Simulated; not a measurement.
La$_{2}$CO$_{2}$ (slab, 5 atoms in the cell), run with an electronic-structure code.

```
crystal:
  lattice:
    - [3.796628929, 0.0, 0.0]
    - [-1.8983144645, 3.2879771012, 0.0]
    - [0.0, 0.0, 34.0]
  atoms:
    - { symbol: La, position: [0.3333333333, 0.6666666667, 0.5549202041] }
    - { symbol: La, position: [0.6666666667, 0.3333333333, 0.4450797959] }
    - { symbol: C, position: [0.0, 0.0, 0.5] }
    - { symbol: O, position: [0.6666666667, 0.3333333333, 0.575960496] }
    - { symbol: O, position: [0.3333333333, 0.6666666667, 0.424039504] }
  periodic: [true, true, false]
basis:
  ecutwfc: 420
kpoints:
  mp_grid: { grid: [12, 12, 1] }
hamiltonian:
  xc: pbe
  dispersion: d3bj
scf:
  occupations: { method: gaussian, width: 0.1 }
  convergence: { dr2_threshold: 1.0e-20 }
  max_iter: 80
output:
  forces: true
  eigenvalues: true
  stress: true
```

Run as:
```bash
dft run input.yaml --threads 2 --pin off --max-ram 4096MiB --backend cpu --events-out ev --progress --plain --runs-dir out
```

**How does the iteration go?**

It converged, after 22 iterations. The residual falls at every step. From the first spectrum the program read the system as a metal and chose the LDOS preconditioner. The input holds an odd setting (a threshold meant to be out of reach), but it does no harm here.

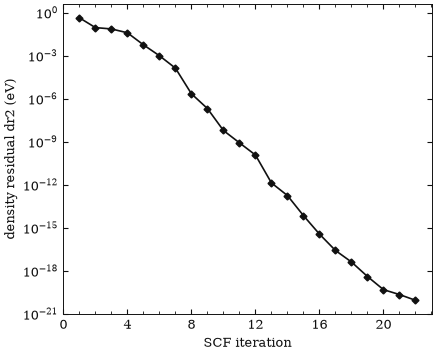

SCF iterations of a calculation: density residual dr2. The starting density is a sum of atomic densities corrected by a trained network.

The run behind this (5 atoms in its input) took 10 s of wall time on 2 threads of Intel Xeon 6975P-C (Granite Rapids), with a peak memory of 0.74 GiB. The host was shared with other jobs. The program was a development build.
